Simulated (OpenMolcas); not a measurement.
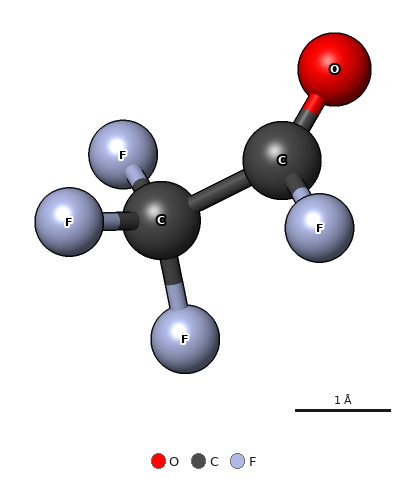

Figure 1. The structure as given in the input (ball-and-stick view, seen at a tilt).

# Run report: C$_{2}$F$_{4}$O, single-point calculation (part 1 of 2)

- system: C$_{2}$F$_{4}$O
- method: HF/6-31G, UHF (OpenMolcas 26.06)

The geometry comes from this level: PBE0-D4/def2-TZVP.

Input:
```
* C2F4O Hartree-Fock
>>> EXPORT MOLCAS_PRINT=2

&gateway
 basisset
 O.6-31G....
 O1 1.061180 -1.396170 0.701140 angstrom
 End of Basis
 basisset
 C.6-31G....
 C2 0.088980 -0.798110 0.435150 angstrom
 C4 0.018150 0.551850 -0.306440 angstrom
 End of Basis
 basisset
 F.6-31G....
 F3 -1.136840 -1.201010 0.739860 angstrom
 F5 -0.697880 0.418270 -1.418740 angstrom
 F6 -0.564330 1.461580 0.468830 angstrom
 F7 1.230750 0.963590 -0.619810 angstrom
 End of Basis
 ricd

&seward

&scf
 uhf
 scramble=0.25
 prorbitals=1 1
```

Hardware: 1 thread of Intel Xeon @ 2.50GHz (Skylake/Cascade Lake), 160 GiB of memory available, shared host.

Launched with:
```bash
export MOLCAS_MEM=1860
pymolcas step1.input > step1.log
```

Output:
```
--- Start Module: gateway ---

                                              &GATEWAY

                       available to each process: 1.9 GB of memory, 1 thread

++    Symmetry information:
      ---------------------

                    Character Table for C1

                             E
                    a        1  x, y, xy, Rz, z, xz, Ry, yz, Rx, I
--

++    Basis set information:
      ----------------------

      Basis set label: O.6-31G.........

      Electronic valence basis set:
      ------------------
      Associated Effective Charge   8.000000 au
      Associated Actual Charge      8.000000 au
      Nuclear Model: Point charge

      Shell  nPrim  nBasis  Cartesian Spherical Contaminant
         s      10       3        X
         p       4       2        X

      Basis set label: C.6-31G.........

      Electronic valence basis set:
      ------------------
      Associated Effective Charge   6.000000 au
      Associated Actual Charge      6.000000 au
      Nuclear Model: Point charge

      Shell  nPrim  nBasis  Cartesian Spherical Contaminant
         s      10       3        X
         p       4       2        X

      Basis set label: F.6-31G.........

      Electronic valence basis set:
      ------------------
      Associated Effective Charge   9.000000 au
      Associated Actual Charge      9.000000 au
      Nuclear Model: Point charge

      Shell  nPrim  nBasis  Cartesian Spherical Contaminant
         s      10       3        X
         p       4       2        X
--

++    Molecular structure info:
      -------------------------

                    ************************************************
                    **** Cartesian Coordinates / bohr, angstrom ****
                    ************************************************

     Center  Label                x              y              z                     x              y              z
        1      O1               2.005340      -2.638379       1.324963              1.061180      -1.396170       0.701140
        2      C2               0.168148      -1.508209       0.822314              0.088980      -0.798110       0.435150
        3      C4               0.034299       1.042845      -0.579088              0.018150       0.551850      -0.306440
        4      F3              -2.148316      -2.269580       1.398133             -1.136840      -1.201010       0.739860
        5      F5              -1.318802       0.790416      -2.681030             -0.697880       0.418270      -1.418740
        6      F6              -1.066429       2.761986       0.885960             -0.564330       1.461580       0.468830
        7      F7               2.325780       1.820921      -1.171271              1.230750       0.963590      -0.619810

                    ***************************************
                    *    InterNuclear Distances / bohr    *
                    ***************************************

               1 O1            2 C2            3 C4            4 F3            5 F5            6 F6
    1 O1       0.000000
    2 C2       2.214771        0.000000
    3 C4       4.589316        2.913713        0.000000
    4 F3       4.170638        2.505446        4.432310        0.000000
    5 F5       6.233340        4.446135        2.512521        5.166356        0.000000
    6 F6       6.228357        4.445537        2.512650        5.171988        4.083406        0.000000
    7 F7       5.120471        4.439918        2.491380        6.584191        4.077290        4.077363

               7 F7
    7 F7       0.000000

                    *******************************************
                    *    InterNuclear Distances / angstrom    *
                    *******************************************

               1 O1            2 C2            3 C4            4 F3            5 F5            6 F6
    1 O1       0.000000
    2 C2       1.172007        0.000000
    3 C4       2.428561        1.541870        0.000000
    4 F3       2.207007        1.325825        2.345477        0.000000
    5 F5       3.298541        2.352793        1.329569        2.733918        0.000000
    6 F6       3.295904        2.352477        1.329637        2.736898        2.160845        0.000000
    7 F7       2.709637        2.349503        1.318381        3.484204        2.157609        2.157648

               7 F7
    7 F7       0.000000

                    **************************************
                    *    Valence Bond Angles / degree    *
                    **************************************
                          Atom centers                 Phi
                      1 O1       2 C2       3 C4       126.44
                      1 O1       2 C2       4 F3       124.04
                      3 C4       2 C2       4 F3       109.52
                      2 C2       3 C4       5 F5       109.82
                      2 C2       3 C4       6 F6       109.80
                      2 C2       3 C4       7 F7       110.21
                      5 F5       3 C4       6 F6       108.70
                      5 F5       3 C4       7 F7       109.14
                      6 F6       3 C4       7 F7       109.14

           ***************************************************************
           *              Valence Dihedral Angles / degree               *
           ***************************************************************
                    Atom centers                       Phi1     Phi2     Theta
           1 O1       2 C2       3 C4       5 F5        126.44   109.82   120.48
           1 O1       2 C2       3 C4       6 F6        126.44   109.80  -120.05
           1 O1       2 C2       3 C4       7 F7        126.44   110.21     0.21
           4 F3       2 C2       3 C4       5 F5        109.52   109.82   -59.54
           4 F3       2 C2       3 C4       6 F6        109.52   109.80    59.93
           4 F3       2 C2       3 C4       7 F7        109.52   110.21  -179.81
--

            Nuclear Potential Energy            336.98226947 au

--- Stop Module: gateway /rc=_RC_ALL_IS_WELL_ ---

--- Start Module: seward ---

                                              &SEWARD

                       available to each process: 1.9 GB of memory, 1 thread

               SEWARD will generate:
                  Multipole Moment integrals up to order  2
                  Kinetic Energy integrals
                  Nuclear Attraction integrals (point charge)
                  One-Electron Hamiltonian integrals
                  Velocity integrals
                  Orbital angular momentum around ( -0.0641   0.0964  -0.0490 )
                  Velocity quadrupole around ( -0.0641   0.0964  -0.0490 )
                  RI decomposed two-electron repulsion integrals stored Cholesky style
                   - acCD auxiliary basis
                   - CD Threshold:   1.00E-04

                   Integrals are discarded if absolute value <: 1.00E-14
                   Integral cutoff threshold is set to       <: 1.00E-16

            Nuclear Potential Energy            336.98226947 au

      Basis set specifications :
      Symmetry species         a
      Basis functions           63

--- Stop Module: seward /rc=_RC_ALL_IS_WELL_ ---

--- Start Module: scf ---

                                                &SCF

                       available to each process: 1.9 GB of memory, 1 thread

++    Input section:
      --------------

      Header of the integral files:

      Cartesian coordinates in angstrom:
      -----------------------------------------------------
      No.  Label        X            Y            Z
      -----------------------------------------------------
       1   O1         1.06118000  -1.39617000   0.70114000
       2   C2         0.08898000  -0.79811000   0.43515000
       3   C4         0.01815000   0.55185000  -0.30644000
       4   F3        -1.13684000  -1.20101000   0.73986000
       5   F5        -0.69788000   0.41827000  -1.41874000
       6   F6        -0.56433000   1.46158000   0.46883000
       7   F7         1.23075000   0.96359000  -0.61981000
      -----------------------------------------------------
      Nuclear repulsion energy =  336.98226947
--

++    Orbital specifications:
      -----------------------

      Symmetry species               1
                                     a
      Frozen orbitals                0
      Occupied orbitals alpha       28
      Occupied orbitals beta        28
      Secondary orbitals alpha      35
      Secondary orbitals beta       35
      Deleted orbitals               0
      Total number of orbitals      63
      Number of basis functions     63
--

      Molecular charge                           0.000

++    Optimization specifications:
      ----------------------------

      SCF Algorithm: LK-RI/DF USCF
      LK screening threshold:                     4.50E-02
      Local-Exchange (LK) algorithm.
       - the density matrix is decomposed
      The actual AO density is used
      Number of density matrices in core                 5
      Maximum number of NDDO SCF iterations            400
      Maximum number of HF SCF iterations              400
      Threshold for SCF energy change             1.00E-09
      Threshold for density matrix                1.00E-04
      Threshold for Fock matrix                   1.50E-04
      Threshold for linear dependence             1.00E-09
      Threshold at which DIIS is turned on        1.50E-01
      Maximum depth in the DIIS procedure                5
      Maximum depth in the BFGS Hessian update          30
      Threshold at which QNR/C2DIIS is turned on  7.50E-02
      Threshold for Norm(delta) (QNR/C2DIIS)      1.00E-03
      All orbitals punched on: UHFORB
--

      Input vectors read from INPORB
      Orbital file label: *Guess orbitals
      Start orbitals are scrambled in order to introduce symmetry breaking

++ Convergence information
                               UHF SCF        iterations: Energy and convergence statistics
```

Run time: the OpenMolcas run behind this (7 atoms in its input) took 4.2 s on one thread of Intel Xeon Platinum 8259CL (Skylake/Cascade Lake). The machine was shared with other jobs.
